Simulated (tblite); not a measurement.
# C4H7Al (SMILES [CH3][AlH][CH]1C=C1) at IPEA1-xTB (ALPB benzaldehyde)

Aim: the energy difference between two shapes of C4H7Al at IPEA1-xTB (ALPB benzaldehyde), from 2 runs. Input form: a Python script.

The calculation is run with tblite 0.8.0.

6 further runs of the same task are left out: 6 set aside as unsound or not needed.

## 1. The molecule

C4H7Al: 12 atoms, total charge 0, spin state singlet. SMILES: `[CH3][AlH][CH]1C=C1`. Geometry: a GFN2-xTB relaxation, a rough one for these elements and not checked as a minimum. This is one conformer, not always the lowest.

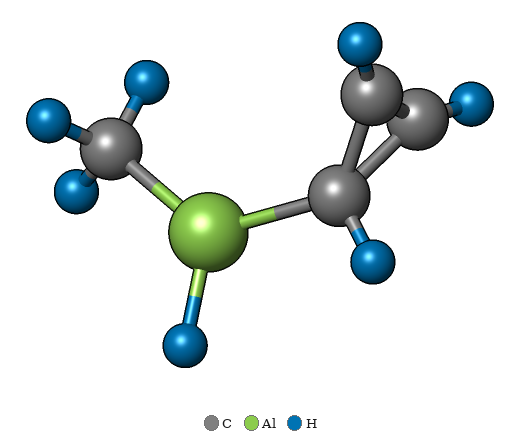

Viewed from a chosen angle; carbon grey, aluminium green, hydrogen blue.

## 2. A single-point energy at IPEA1-xTB (ALPB benzaldehyde)

File xtb_job.py:

```python
import json
import numpy as np
from tblite.interface import Calculator

symbols = ["C", "Al", "C", "C", "C", "H", "H", "H", "H", "H", "H", "H"]
numbers = np.array([6, 13, 6, 6, 6, 1, 1, 1, 1, 1, 1, 1])
positions = np.array([
    [-1.923400, -0.595320, 1.056900],
    [0.042230, -0.290250, 1.118460],
    [1.296360, 0.300320, -0.299100],
    [1.244410, 0.007810, -1.802040],
    [1.036160, 1.239640, -1.480840],
    [-2.222840, -1.453130, 1.671350],
    [-2.286910, -0.791380, 0.040250],
    [-2.501990, 0.258360, 1.429920],
    [0.809310, -0.537050, 2.446090],
    [2.330690, 0.370680, 0.100610],
    [1.341610, -0.757200, -2.532630],
    [0.834380, 2.247520, -1.748970],
]) / 0.52917721

calculator = Calculator("IPEA1-xTB", numbers, positions, charge=0, uhf=0)
calculator.add("alpb-solvation", "benzaldehyde")
res = calculator.singlepoint()

print(f"Total energy: {res.get('energy') * 27.211386:.8f} eV")
eps = np.atleast_2d(res.get("orbital-energies")) * 27.211386
occ = np.atleast_2d(res.get("orbital-occupations"))
filled = occ.sum(axis=0) if eps.shape[0] == 1 else occ[0]
homo = np.nonzero(filled > 0.5)[0].max()
print("  MO   occupation   energy/eV")
for i in range(max(0, homo - 4), min(eps.shape[1], homo + 5)):
    print(f"{i + 1:4d} {filled[i]:10.4f} {eps[0, i]:12.4f}")
mu = res.get("dipole") * 2.541746
print(f"dipole: {np.linalg.norm(mu):.4f} D, components " + " ".join(f"{c:.4f}" for c in mu))
q = res.get("charges")
print("Charges:", " ".join(f"{s}{i + 1}={c:+.4f}" for i, (s, c) in enumerate(zip(symbols, q))))
out = {k: np.asarray(res.get(k)).tolist() for k in ("energy", "gradient", "charges", "dipole", "orbital-energies", "orbital-occupations")}
out.update(symbols=symbols, positions=(positions * 0.529177210903).tolist())
json.dump(out, open("results.json", "w"))
```

Started as:

```
$ python xtb_job.py
```

Standard output:

```text
------------------------------------------------------------
  cycle        total energy    energy error   density error
------------------------------------------------------------
      1     -14.62892908886  -1.4907476E+01   5.4290393E-01
      2     -14.66686364390  -3.7934555E-02   2.9423263E-01
      3     -14.60914737463   5.7716269E-02   1.6353150E-01
      4     -14.68735709634  -7.8209722E-02   1.8112776E-02
      5     -14.68936419800  -2.0071017E-03   6.0497469E-03
      6     -14.68955812872  -1.9393072E-04   1.0738235E-03
      7     -14.68955761526   5.1345914E-07   6.6485891E-04
      8     -14.68955996657  -2.3513103E-06   1.9810476E-04
      9     -14.68956014437  -1.7779571E-07   3.3313999E-05
     10     -14.68956014398   3.8849635E-10   1.5428505E-05
------------------------------------------------------------

 total:                                   0.005 sec
Total energy: -399.72329125 eV
  MO   occupation   energy/eV
   9     2.0000     -13.7540
  10     2.0000     -12.5302
  11     2.0000     -11.7795
  12     2.0000     -11.4617
  13     2.0000     -10.0486
  14     0.0000      -5.9388
  15     0.0000      -5.2365
  16     0.0000      -5.0630
  17     0.0000      -4.0302
dipole: 2.0504 D, components -0.8256 0.3697 -1.8401
Charges: C1=-0.1353 Al2=+0.2185 C3=-0.1002 C4=-0.0357 C5=-0.0359 H6=+0.0313 H7=+0.0294 H8=+0.0339 H9=-0.1533 H10=+0.0026 H11=+0.0724 H12=+0.0724
```

Run time: 0.1 s. Hardware: 1 thread of AMD EPYC 9R45 (Zen 5), shared host.

## 3. The distorted shape

File calc.py:

```python
"""IPEA1-xTB single point"""
import json
import numpy as np
from tblite.interface import Calculator

symbols = ["C", "Al", "C", "C", "C", "H", "H", "H", "H", "H", "H", "H"]
numbers = np.array([6, 13, 6, 6, 6, 1, 1, 1, 1, 1, 1, 1])
positions = np.array([
    [-1.968798, -0.762598, 1.011994],
    [-0.131952, -0.380440, 1.132609],
    [1.296278, 0.185686, -0.373822],
    [1.454379, 0.120618, -1.837240],
    [1.150174, 1.261403, -1.509683],
    [-2.127410, -1.336487, 1.682799],
    [-2.377103, -0.855963, 0.254921],
    [-2.517323, 0.306753, 1.334887],
    [0.636584, -0.403542, 2.395669],
    [2.306833, 0.384078, 0.247915],
    [1.340233, -0.822599, -2.302609],
    [0.627627, 2.178422, -1.696189],
]) / 0.52917721  # angstrom to bohr

xtb = Calculator("IPEA1-xTB", numbers, positions, charge=0, uhf=0)
xtb.add("alpb-solvation", "benzaldehyde")
result = xtb.singlepoint()

print(f"Total energy: {result.get('energy') * 627.5095:.8f} kcal/mol")
eps = np.atleast_2d(result.get("orbital-energies")) * 27.211386
occ = np.atleast_2d(result.get("orbital-occupations"))
filled = occ.sum(axis=0) if eps.shape[0] == 1 else occ[0]
homo = np.nonzero(filled > 0.5)[0].max()
print(f"HOMO {eps[0, homo]:.4f} eV")
if homo + 1 < eps.shape[1]:
    print(f"LUMO {eps[0, homo + 1]:.4f} eV, gap {eps[0, homo + 1] - eps[0, homo]:.4f} eV")
mu = result.get("dipole") * 2.541746
print(f"Dipole moment: {np.linalg.norm(mu):.4f} D, components " + " ".join(f"{c:.4f}" for c in mu))
q = result.get("charges")
print("Charges:", " ".join(f"{s}{i + 1}={c:+.4f}" for i, (s, c) in enumerate(zip(symbols, q))))
out = {k: np.asarray(result.get(k)).tolist() for k in ("energy", "gradient", "charges", "dipole", "orbital-energies", "orbital-occupations")}
out.update(symbols=symbols, positions=(positions * 0.529177210903).tolist())
json.dump(out, open("results.json", "w"))
```

Started as:

```
$ python calc.py
```

Standard output:

```text
------------------------------------------------------------
  cycle        total energy    energy error   density error
------------------------------------------------------------
      1     -14.42912185599  -1.4905072E+01   5.5250357E-01
      2     -14.47134505034  -4.2223194E-02   2.9957217E-01
      3     -14.39340793053   7.7937120E-02   1.8515061E-01
      4     -14.50071813277  -1.0731020E-01   2.8214220E-02
      5     -14.50528134326  -4.5632105E-03   7.5302763E-03
      6     -14.50545317875  -1.7183549E-04   4.5403597E-03
      7     -14.50556510667  -1.1192793E-04   8.0591328E-04
      8     -14.50556709586  -1.9891876E-06   1.5017030E-04
      9     -14.50556713170  -3.5837834E-08   4.1304022E-05
     10     -14.50556713119   5.1234572E-10   1.5727783E-05
------------------------------------------------------------

 total:                                   0.006 sec
Total energy: -9102.38117771 kcal/mol
HOMO -9.9061 eV
LUMO -5.9836 eV, gap 3.9225 eV
Dipole moment: 2.9825 D, components -2.8892 -0.4777 -0.5654
Charges: C1=-0.1487 Al2=+0.2262 C3=-0.1277 C4=-0.0264 C5=-0.0346 H6=+0.0572 H7=+0.0600 H8=+0.0298 H9=-0.1365 H10=-0.0332 H11=+0.0668 H12=+0.0671
```

It took 0.12 s on 1 thread of AMD EPYC 9R45 (Zen 5), shared host.

## 4. Outcome

Level: IPEA1-xTB (ALPB benzaldehyde).

| quantity | value |
| --- | --- |
| first shape: total energy | -14.68956 Eh |
| first shape: dipole moment | 2.05 D |
| first shape: HOMO energy | -10.05 eV |
| first shape: LUMO energy | -5.94 eV |
| first shape: HOMO–LUMO gap | 4.11 eV |
| first shape: largest force on an atom | 0.899 eV/Å |
| distorted shape: total energy | -14.50557 Eh |
| distorted shape: dipole moment | 2.98 D |
| distorted shape: HOMO energy | -9.91 eV |
| distorted shape: LUMO energy | -5.98 eV |
| distorted shape: HOMO–LUMO gap | 3.92 eV |
| distorted shape: largest force on an atom | 20.725 eV/Å |
| energy change with the atoms displaced | 5.007 eV |

In words: With the atoms displaced the energy rises by 5.01 eV (115 kcal/mol). The first shape isn't relaxed at this level, so the change isn't measured from a minimum. The largest force (first shape) is 0.90 eV/Å: the shape isn't a stationary point for this species at this level.
